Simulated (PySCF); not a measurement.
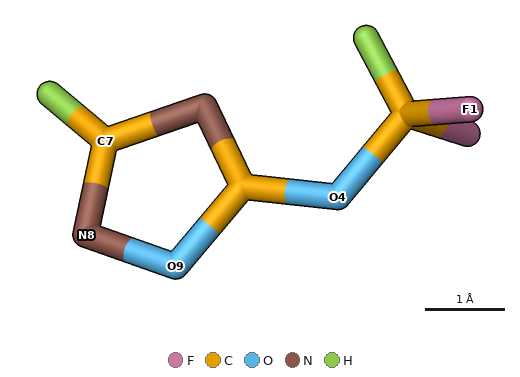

Figure 1. The structure (stick view, seen at a tilt; atoms are numbered from 1 in the order of the input). Bond lengths as drawn: C–F 1.33 to 1.34 Å, C–H 1.07 to 1.10 Å, C–N 1.29 to 1.36 Å, C–O 1.33 to 1.38 Å and N–O 1.36 Å.

**Spin–spin coupling calculation of C₃H₂F₂N₂O₂**

The run: spin–spin coupling calculation of C₃H₂F₂N₂O₂. Method and program: BP86/cc-pVDZ indirect spin-spin coupling, non-relativistic, gas phase (PySCF 2.14.0).

Some settings of this run were made unusual or wrong on purpose. The geometry comes from this level: GFN2-xTB. Figures and captions count atoms from 1; the log counts them from 0 in places.

**Input file**
```
{"job": {"kind": "j", "xc": "BP86", "basis": "cc-pVDZ", "scf": {"conv": 0.001, "max_cycle": 82}}, "charge": 0, "multiplicity": 1}
F     -2.861670     0.103319    -1.114018
C     -1.897820     0.124319    -0.195104
F     -2.440533    -0.313364     0.950977
O     -0.907489    -0.741893    -0.606925
C      0.328943    -0.431126    -0.235342
N      0.734678     0.615354     0.414077
C      2.077030     0.394481     0.485310
N      2.451014    -0.706096    -0.080580
O      1.306255    -1.268711    -0.564767
H     -1.537032     1.155681    -0.044641
H      2.752049     1.070706     0.965049
```

The first line tells a small driver script what to run in PySCF; the rest is the geometry in Å.

Command:
```bash
OMP_NUM_THREADS=1 python <driver script> task.json out
```

**Log**
```
final grid: 111976 points
cycle   1  E = -574.9640404812  dE =  1.928e+00  |g| = 1.020e+00  |ddm| = 6.824e+00
cycle   2  E = -574.4881893605  dE =  4.759e-01  |g| = 1.928e+00  |ddm| = 3.606e+00
cycle   3  E = -575.1385909758  dE = -6.504e-01  |g| = 2.172e-01  |ddm| = 2.549e+00
cycle   4  E = -575.1434892949  dE = -4.898e-03  |g| = 1.562e-01  |ddm| = 4.603e-01
cycle   5  E = -575.1486553577  dE = -5.166e-03  |g| = 3.454e-02  |ddm| = 2.122e-01
cycle   6  E = -575.1488532496  dE = -1.979e-04  |g| = 1.866e-02  |ddm| = 6.052e-02
converged SCF energy = -575.1488532496

Indirect spin-spin couplings (Hz)
  i      j    bonds     total        FC       PSO       DSO        SD
  0 F    1 C    1   -259.002  -241.509   -25.660     1.307     6.859
  0 F    2 F    2    138.647    77.211     5.124    -0.427    56.740
  0 F    3 O    2    -41.228   -41.668     2.044    -0.064    -1.540
  0 F    4 C    3      5.848     5.766     0.163    -0.274     0.193
  0 F    5 N    4     -0.644    -0.624    -0.174     0.080     0.074
  0 F    7 N    5      0.281     0.159     0.025     0.116    -0.018
  0 F    8 O    4     -0.896     0.046    -0.847     0.133    -0.227
  0 F    9 H    2     55.847    60.169    -0.805    -0.726    -2.791
  0 F   10 H    6     -0.178     0.052     0.744    -0.981     0.006
  1 C    2 F    1   -289.036  -271.584   -25.668     1.322     6.894
  1 C    9 H    1    204.289   203.303    -0.815     1.802         -
  2 F    3 O    2    -23.780   -17.612    -2.185    -0.037    -3.946
  2 F    4 C    3      0.399    -0.495     1.247     0.008    -0.361
  2 F    5 N    4      0.231    -0.146     0.415    -0.023    -0.015
  2 F    6 C    5     -0.164    -0.057     0.092    -0.184    -0.016
  2 F    9 H    2     67.874    72.788    -1.336    -0.540    -3.038
  2 F   10 H    6     -0.243    -0.022     0.557    -0.746    -0.033
  3 O    9 H    2     -3.386    -3.639     0.234     0.019         -
  4 C    9 H    3      1.691     1.760    -0.481     0.413         -
  4 C   10 H    3      6.334     6.674     0.233    -0.573         -
  5 N    9 H    4      0.656     0.710     0.230    -0.284         -
  5 N   10 H    2    -10.455   -10.981     0.403     0.123         -
  6 C    9 H    5     -0.180    -0.176     0.105    -0.109         -
  6 C   10 H    1    178.975   178.359    -0.548     1.164         -
  7 N   10 H    2    -13.455   -14.571     0.938     0.177         -
  8 O    9 H    4     -0.181    -0.308    -0.037     0.163         -
  8 O   10 H    3     -2.111    -2.613     0.121     0.382         -
```

**Outcome**

- outcome: converged
- total energy: −575.148853 hartree
- HOMO: −7.05 eV
- LUMO: −1.60 eV
- dipole moment: 1.53 D
- hardware: 1 CPU thread, shared host
- wall time: 16 s
- peak memory: 0.5 GiB

Some settings of this run were drawn to be unusual or wrong. It converged; results that depend on the unusual settings are not reference values.

Hardware used: one thread of Arm Neoverse V1. The machine was shared with other jobs.
